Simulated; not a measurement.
# Metal on semiconductor: SiC/GaN/HfN, part 3 of 6

Aim: where the metal's Fermi level sits in the semiconductor's gap in SiC/GaN/HfN, and what the stack passes. The semiconductor is SiC zinc blende(111), undoped, with its far face capped by hydrogen, and the metal is HfN rock salt(111), with GaN zinc blende(111) between them (whole bilayers). After relaxation the nearest pair at the metal is N–Ga at 1.88 Å, along the normal. The common net has a side of 3.097 Å, which strains the semiconductor by +0.0 %, the layer between by -3.7 % and the metal by -3.3 %, against typed lattice constants near PBE's. The first steps treat the bulk crystals alone.

PBE DFT, plane waves, PAW files (the session's first sound run).

So far. Step 2 (Layer spacing of the electrode, electrode SiC zinc …): Little changed from the start: no atom moved by 0.005 Å and no cell edge by 0.1 %.

**4. Relaxing the interfaces**

System of this step: SiC/GaN/HfN. The cell holds 18 atoms: 3 C, 3 Si, 6 N, 3 Ga, 2 Hf and 1 H. Cell: a = 3.097 Å, b = 3.097 Å, c = 36.958 Å, α = 90.0°, β = 90.0°, γ = 120.0°. Vacuum lies along c.

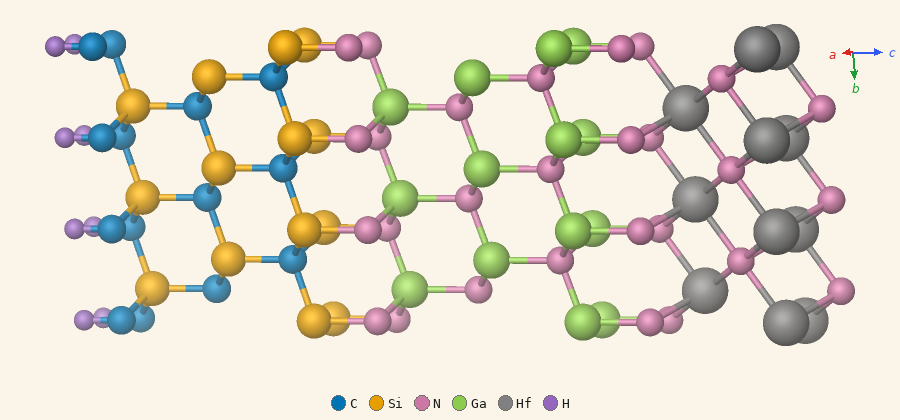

The cell of this step (carbon blue, silicon orange, nitrogen pink, gallium green, hafnium grey, hydrogen purple). 1×3×1 cells are drawn. Some periodic images of atoms are drawn too.

The bonds at the contact set its dipole, and with it the barrier heights, so the interface is relaxed first in a short slab. The dipole correction removes the field between the unlike outer faces.

Input file input.yaml:

```yaml
crystal:
  lattice:
    - [3.097, 0.0, 0.0]
    - [-1.5485, 2.6820806755, 0.0]
    - [0.0, 0.0, 36.9575072327]
  atoms:
    - { symbol: C, position: [0.0, 0.0, 0.2164648159] }
    - { symbol: Si, position: [0.33333333, 0.66666667, 0.2335714023] }
    - { symbol: C, position: [0.33333333, 0.66666667, 0.2848911616] }
    - { symbol: Si, position: [0.66666667, 0.33333333, 0.3019977481] }
    - { symbol: C, position: [0.66666667, 0.33333333, 0.3533175073] }
    - { symbol: Si, position: [0.0, 0.0, 0.3704240938] }
    - { symbol: "N", position: [0.0, 0.0, 0.4210227445] }
    - { symbol: Ga, position: [0.33333333, 0.66666667, 0.4392580206] }
    - { symbol: "N", position: [0.33333333, 0.66666667, 0.4939638489] }
    - { symbol: Ga, position: [0.66666667, 0.33333333, 0.512199125] }
    - { symbol: "N", position: [0.66666667, 0.33333333, 0.5669049533] }
    - { symbol: Ga, position: [0.0, 0.0, 0.5851402295] }
    - { symbol: "N", position: [0.0, 0.0, 0.6387152714] }
    - { symbol: Hf, position: [0.33333333, 0.66666667, 0.6749202496] }
    - { symbol: "N", position: [0.66666667, 0.33333333, 0.7111252277] }
    - { symbol: Hf, position: [0.0, 0.0, 0.7473302059] }
    - { symbol: "N", position: [0.33333333, 0.66666667, 0.7835351841] }
    - { symbol: H, position: [0.0, 0.0, 0.1867009037] }
kpoints:
  mp_grid: { grid: [8, 8, 1] }
scf:
  occupations: { method: fermi_dirac, width: 0.1 }
  max_iter: 150
hamiltonian:
  xc: pbe
efield:
  axis: 3
  dipole_correction: true
relax:
  f_tol: 0.04
  max_steps: 60
output:
  forces: true
```

Command:

```sh
dft run input.yaml --threads 4 --pin off --max-ram 16384MiB --backend cpu --events-out ev --progress --plain --runs-dir out
```

Numbers of over 12 decimals in the logs are rounded to 6 here.

What it wrote:

```text
[...]
Crystal: 18 atoms, lattice volume = 306.984 Å³
Basis set: ecut = 420 eV, 5955 PW (Γ), exchange–correlation on 48×48×500 points (8 copies of the dense FFT grid, shifted against one another)
Bands: 91, of which v1, the nominal top of the filled ones, is band 73 counted from 1 (72 counted from 0)
Symmetry: 6 space group operations
[...]
k-points: 10 of 64 (time reversal used)
[...]
SCF iter   1: F=—  HF=-47780.371614 eV  |F-HF|=—  |Δ(HF+E_count)|=         —  Δρ=1.24e-2  dr2=7.34e0  ethr=1.77e-3  p=-0.213 e·Å  D=-1.26e-1 V/Å  ΔV_dip=4.64 eV  dr2_dipole=4.57e0  V_vac-E_F(+/−)=7.99/3.37 eV  ⟨swp⟩=7.6  Hψ=4425  notcnv=0  defer=43
efield: sawtooth ramp at fractional position 0.9351 (placed from the atoms, in the widest stretch of the axis that holds none; the zero of the levels goes with the place), width 0.1000; the density the first Hamiltonian is built on has a dipole p = -0.213 e·Å; the dipole correction subtracts the counter field D = -1.26e-1 V/Å, which shifts the + side's vacuum level by +4.64 eV against the − side's; the planar-averaged density in the ramp window peaks in size at 1.9e-4 e/Å³
[...]
SCF iter   2: F=—  HF=-48441.483216 eV  |F-HF|=—  |Δ(HF+E_count)|=    6.61e2  Δρ=1.09e0  dr2=1.87e5  ethr=1.77e-3  p=-1.616 e·Å  D=-9.53e-1 V/Å  ΔV_dip=35.21 eV  dr2_dipole=2.30e5  V_vac-E_F(+/−)=22.20/-13.01 eV  ⟨swp⟩=45.4  Hψ=26223  notcnv=6  defer=95  recentre
[...]
SCF iter  17: F=-47779.934673 eV  HF=-47779.934675 eV  |F-HF|=1.81e-6  |Δ(HF+E_count)|=   3.79e-6  Δρ=2.08e-5  dr2=2.46e-6  ethr=2.74e-8  p=-0.274 e·Å  D=-1.62e-1 V/Å  ΔV_dip=5.98 eV  dr2_dipole=9.29e-7  V_vac-E_F(+/−)=8.10/2.12 eV  ⟨swp⟩=5.0  Hψ=3247  notcnv=0
SCF 1 converged in 17 iterations: F = -47779.934673 eV  dr2 = 2.46e-6
[...]
relax step   1: F+E_penalty+E_count = -47779.93467308 eV  Δ(F+E_penalty+E_count) = +0.000e0 eV  max|allowed force component| = 6.606e0 eV/Å  Δτ_max = 0.0000 Å  (17 SCF iters, dr2 threshold 4.00e-5 eV, accepted)
[...]
SCF iter   1: F=—  HF=-47782.354758 eV  |F-HF|=—  |Δ(HF+E_count)|=         —  Δρ=2.33e-2  dr2=5.32e0  ethr=3.10e-3  p=-0.274 e·Å  D=-1.62e-1 V/Å  ΔV_dip=5.98 eV  dr2_dipole=2.86e0  V_vac-E_F(+/−)=8.74/2.76 eV  ⟨swp⟩=7.6  Hψ=3624  notcnv=0  defer=42
efield: sawtooth ramp at fractional position 0.9351 (handed on by an earlier solve), width 0.1000; the density the first Hamiltonian is built on has a dipole p = -0.274 e·Å; the dipole correction subtracts the counter field D = -1.62e-1 V/Å, which shifts the + side's vacuum level by +5.98 eV against the − side's; the planar-averaged density in the ramp window peaks in size at 1.1e-5 e/Å³
[...]
SCF iter   2: F=—  HF=-47797.250927 eV  |F-HF|=—  |Δ(HF+E_count)|=    1.49e1  Δρ=1.26e-1  dr2=1.54e3  ethr=3.10e-3  p=-0.500 e·Å  D=-2.95e-1 V/Å  ΔV_dip=10.89 eV  dr2_dipole=1.40e3  V_vac-E_F(+/−)=10.28/-0.61 eV  ⟨swp⟩=7.5  Hψ=2332  notcnv=0  defer=94  recentre
[...]
SCF iter  12: F=-47781.764432 eV  HF=-47781.764468 eV  |F-HF|=3.57e-5  |Δ(HF+E_count)|=   9.05e-7  Δρ=4.83e-5  dr2=2.59e-5  ethr=6.85e-8  p=-0.283 e·Å  D=-1.67e-1 V/Å  ΔV_dip=6.15 eV  dr2_dipole=1.35e-5  V_vac-E_F(+/−)=8.12/1.97 eV  ⟨swp⟩=3.5  Hψ=3581  notcnv=0
SCF 2 converged in 12 iterations: F = -47781.764432 eV  dr2 = 2.59e-5
relax step   2: F+E_penalty+E_count = -47781.76443239 eV  Δ(F+E_penalty+E_count) = -1.830e0 eV  max|allowed force component| = 1.852e0 eV/Å  Δτ_max = 0.1944 Å  (12 SCF iters, dr2 threshold 1.00e-4 eV, accepted)
[...]
SCF iter   8: F=-47782.049277 eV  HF=-47782.049289 eV  |F-HF|=1.24e-5  |Δ(HF+E_count)|=   8.39e-6  Δρ=5.50e-5  dr2=2.02e-5  ethr=6.85e-8  p=-0.271 e·Å  D=-1.60e-1 V/Å  ΔV_dip=5.91 eV  dr2_dipole=5.43e-6  V_vac-E_F(+/−)=7.81/1.90 eV  ⟨swp⟩=3.4  Hψ=3712  notcnv=0
SCF 3 converged in 8 iterations: F = -47782.049277 eV  dr2 = 2.02e-5
relax step   3: F+E_penalty+E_count = -47782.04927678 eV  Δ(F+E_penalty+E_count) = -2.848e-1 eV  max|allowed force component| = 1.286e0 eV/Å  Δτ_max = 0.1948 Å  (8 SCF iters, dr2 threshold 1.00e-4 eV, accepted)
[...]
relax step   4: F+E_penalty+E_count = -47782.12283788 eV  Δ(F+E_penalty+E_count) = -7.356e-2 eV  max|allowed force component| = 6.321e-1 eV/Å  Δτ_max = 0.1692 Å  (7 SCF iters, dr2 threshold 1.00e-4 eV, accepted)
[...]
relax step   5: F+E_penalty+E_count = -47782.13391039 eV  Δ(F+E_penalty+E_count) = -1.107e-2 eV  max|allowed force component| = 9.493e-1 eV/Å  Δτ_max = 0.0694 Å  (6 SCF iters, dr2 threshold 9.65e-5 eV, accepted)
[...]
relax step   6: F+E_penalty+E_count = -47782.15151293 eV  Δ(F+E_penalty+E_count) = -1.760e-2 eV  max|allowed force component| = 3.172e-2 eV/Å  Δτ_max = 0.0202 Å  (6 SCF iters, dr2 threshold 1.00e-4 eV, accepted)
[...]
SCF iter   4: F=-47782.151514 eV  HF=-47782.151514 eV  |F-HF|=5.87e-8  |Δ(HF+E_count)|=   7.46e-8  Δρ=3.86e-6  dr2=7.83e-8  ethr=6.85e-11  p=-0.268 e·Å  D=-1.58e-1 V/Å  ΔV_dip=5.83 eV  dr2_dipole=4.28e-11  V_vac-E_F(+/−)=7.83/2.00 eV  ⟨swp⟩=3.9  Hψ=4335  notcnv=0
SCF 7 converged in 4 iterations: F = -47782.151514 eV  dr2 = 7.83e-8
relax step   7: F+E_penalty+E_count = -47782.15151380 eV  Δ(F+E_penalty+E_count) = -8.675e-7 eV  max|allowed force component| = 3.155e-2 eV/Å  Δτ_max = 0.0000 Å  (4 SCF iters, accepted)
NSCF: frozen V_eff on 10 k-points
the band table was solved once a step of the walk had ended and its energy, with any forces and stress, was formed, with the checks that follow a solve (5647 applications of the Hamiltonian). They found nothing against the state; the energy, forces and stress were not computed again (output.eigenvalues in the input reference)
SCF converged after 4 iterations
Free energy (F): -47782.151514 eV
[...]
Internal energy: -47782.111956 eV  (E = F + TS)
E sigma→0 (E₀):  -47782.131735 eV
Entropy (-TS):   -0.039558 eV (-2.198 meV/atom)
Fermi energy:    6.452982 eV
Dipole field:    D = -0.157734 V/Å  (p = -0.267595 e·Å, saw-weighted, corrected)
Work function:   Φ+ = 7.8299 eV   Φ− = 2.0004 eV
Levels:          The Fermi level and band energies are counted from a zero that moves with the ramp; work functions are not
[...]
--- Forces (eV/Å), atoms counted from 1 ---
  atom   1  C     -0.00000000     0.00000000    -0.00067186
  atom   2  Si     0.00000000    -0.00000000     0.00541872
  atom   3  C     -0.00000000     0.00000000    -0.00425396
  atom   4  Si     0.00000000    -0.00000000    -0.02706379
  atom   5  C     -0.00000000     0.00000000     0.03155202
  atom   6  Si     0.00000000    -0.00000000    -0.00975155
  atom   7  N     -0.00000000     0.00000000     0.00956307
  atom   8  Ga     0.00000000    -0.00000000    -0.01495767
  atom   9  N     -0.00000000     0.00000000     0.00239305
  atom  10  Ga     0.00000000    -0.00000000    -0.00030530
  atom  11  N     -0.00000000     0.00000000     0.00474989
  atom  12  Ga     0.00000000    -0.00000000     0.00391000
  atom  13  N      0.00000000    -0.00000000     0.01213446
  atom  14  Hf     0.00000000    -0.00000000    -0.01316097
  atom  15  N     -0.00000000     0.00000000    -0.02144761
  atom  16  Hf    -0.00000000     0.00000000     0.01262350
  atom  17  N      0.00000000    -0.00000000     0.00675334
  atom  18  H      0.00000000    -0.00000000     0.00252405
  max |Σ_I F_I| component: 9.40e-6 eV/Å
--- Band table (eV; the first three rows and the last of 10) ---
  k-point 0: bands = [... 69 lower, 5.0144, 5.0931, 6.3556, 6.3556, 7.1771, 7.7379, 8.5496, 9.5238, ... 14 higher]
  k-point 1: bands = [... 69 lower, 4.8642, 5.2427, 5.7824, 5.9965, 7.8223, 8.0102, 9.0562, 9.4866, ... 14 higher]
  k-point 2: bands = [... 69 lower, 4.8246, 4.9690, 5.7034, 5.8206, 8.0195, 8.4750, 8.6366, 8.8351, ... 14 higher]
  k-point 9: bands = [... 69 lower, 4.2923, 4.5050, 5.9652, 6.1996, 8.1176, 9.0732, 9.3710, 9.6215, ... 14 higher]
--- Relaxed structure (7 steps of the walk, 7 accepted, 0 SCFs on fresh bases) ---
  F+E_penalty+E_count = -47782.15151380 eV   max|allowed force component| = 3.155e-2 eV/Å
  atoms:
    - { symbol: C, position: [1.6149891526028516e-17, -1.804683506714625e-17, 0.220446] }
    - { symbol: Si, position: [0.333333, 0.666667, 0.236528] }
    - { symbol: C, position: [0.333333, 0.666667, 0.287891] }
    - { symbol: Si, position: [0.666667, 0.333333, 0.304715] }
    - { symbol: C, position: [0.666667, 0.333333, 0.356341] }
    - { symbol: Si, position: [1.5330281798424242e-17, -1.8046835067146243e-17, 0.372549] }
    - { symbol: N, position: [1.431491055337351e-17, -1.804683506714624e-17, 0.420849] }
    - { symbol: Ga, position: [0.333333, 0.666667, 0.442016] }
    - { symbol: N, position: [0.333333, 0.666667, 0.493388] }
    - { symbol: Ga, position: [0.666667, 0.333333, 0.514361] }
    - { symbol: N, position: [0.666667, 0.333333, 0.565751] }
    - { symbol: Ga, position: [1.5054253876558614e-17, -1.80468350671456e-17, 0.586640] }
    - { symbol: N, position: [1.3872091094272382e-17, -1.8046835067142175e-17, 0.637538] }
    - { symbol: Hf, position: [0.333333, 0.666667, 0.669041] }
    - { symbol: N, position: [0.666667, 0.333333, 0.703417] }
    - { symbol: Hf, position: [1.4582563960373298e-17, -1.8046835067147084e-17, 0.747762] }
    - { symbol: N, position: [0.333333, 0.666667, 0.771731] }
    - { symbol: H, position: [1.6077039741171123e-17, -1.8046835067146252e-17, 0.190517] }
```

The job ended after 62 s (4 threads of Arm Neoverse V2, shared host; peak memory 1.1 GiB; 4.1 min of CPU time).

Step by step:

| step | energy less that of the first step (eV) | largest force component (eV/Å) |
| --- | --- | --- |
| 1 | 0.0000 | 6.6062 |
| 2 | -1.8298 | 1.8521 |
| 3 | -2.1146 | 1.2859 |
| 4 | -2.1882 | 0.6321 |
| 5 | -2.1992 | 0.9493 |
| 6 | -2.2168 | 0.0317 |
| 7 | -2.2168 | 0.0316 |

Forces are held to the 6 operations that the run works with; a distortion that breaks them can't arise in this run.

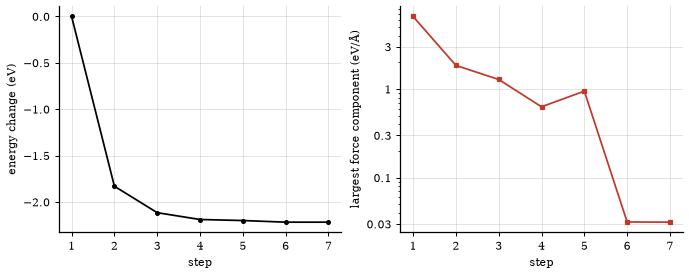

Energy and largest force along the relaxation.

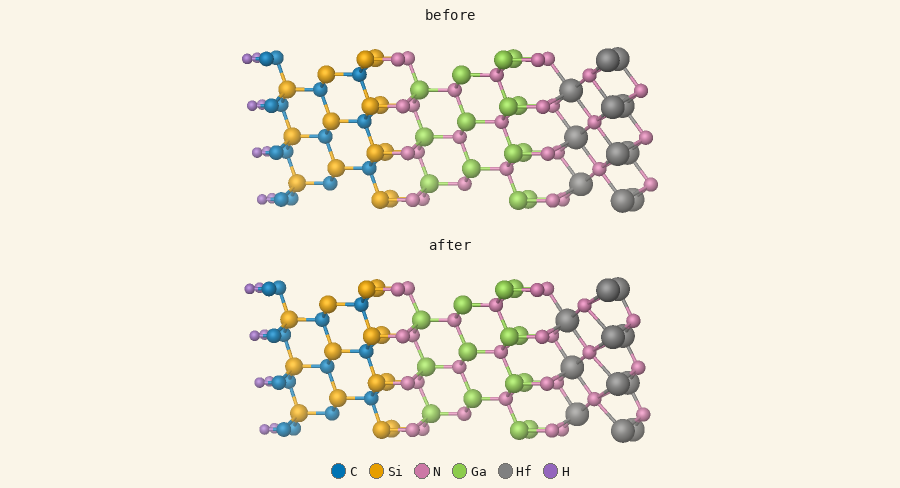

Before and after, at one scale.

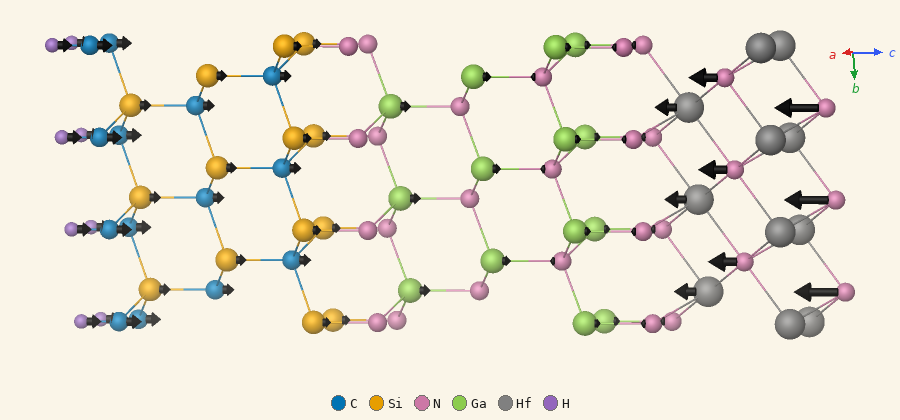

Displacements in the relaxation, exaggerated; the longest in the cell stands for 0.44 Å. 1×3×1 cells are drawn. Some periodic images of atoms are drawn too.

The atoms that moved most (Å):

| atom | dx | dy | dz | length |
| --- | --- | --- | --- | --- |
| N17 | 0.000 | 0.000 | -0.436 | 0.436 |
| N15 | 0.000 | 0.000 | -0.285 | 0.285 |
| Hf14 | 0.000 | 0.000 | -0.217 | 0.217 |
| C1 | 0.000 | 0.000 | 0.147 | 0.147 |
| H18 | 0.000 | 0.000 | 0.141 | 0.141 |
| C5 | 0.000 | 0.000 | 0.112 | 0.112 |
| C3 | 0.000 | 0.000 | 0.111 | 0.111 |
| Si2 | 0.000 | 0.000 | 0.109 | 0.109 |

Final coordinates:

```cif
data_structure
_symmetry_space_group_name_H-M 'P 1'
_symmetry_Int_Tables_number 1
_cell_length_a 3.0970
_cell_length_b 3.0970
_cell_length_c 36.9575
_cell_angle_alpha 90.000
_cell_angle_beta 90.000
_cell_angle_gamma 120.000
_cell_volume 306.98
loop_
_atom_site_label
_atom_site_type_symbol
_atom_site_fract_x
_atom_site_fract_y
_atom_site_fract_z
_atom_site_occupancy
C1 C 0.00000 0.00000 0.22045 1
Si2 Si 0.33333 0.66667 0.23653 1
C3 C 0.33333 0.66667 0.28789 1
Si4 Si 0.66667 0.33333 0.30471 1
C5 C 0.66667 0.33333 0.35634 1
Si6 Si 0.00000 0.00000 0.37255 1
N7 N 0.00000 0.00000 0.42085 1
Ga8 Ga 0.33333 0.66667 0.44202 1
N9 N 0.33333 0.66667 0.49339 1
Ga10 Ga 0.66667 0.33333 0.51436 1
N11 N 0.66667 0.33333 0.56575 1
Ga12 Ga 0.00000 0.00000 0.58664 1
N13 N 0.00000 0.00000 0.63754 1
Hf14 Hf 0.33333 0.66667 0.66904 1
N15 N 0.66667 0.33333 0.70342 1
Hf16 Hf 0.00000 0.00000 0.74776 1
N17 N 0.33333 0.66667 0.77173 1
H18 H 0.00000 0.00000 0.19052 1
```

This step gave:

```yaml
free_energy: -47782.1515 eV
fermi_energy: 6.453 eV
work_function_upper_face: 7.830 eV
work_function_lower_face: 2.000 eV
dipole_moment: -0.2676 e·Å
dipole_field: -0.1577 V/Å
```

The largest force component on a free atom ends at 0.032 eV/Å. The work functions of the outer faces are 2.00 and 7.83 eV.

(Part 3 of 6 ends here.)

[Logs are printed without paths, hosts, clocks, repeated set-up lines and the standing remarks that a program may print on its own settings, such as how far it seeks lower states.]

[Hosts, paths, dates, database ids (printed as entryN), source tags and the programs' standing remarks are cut or masked in the printed files.]
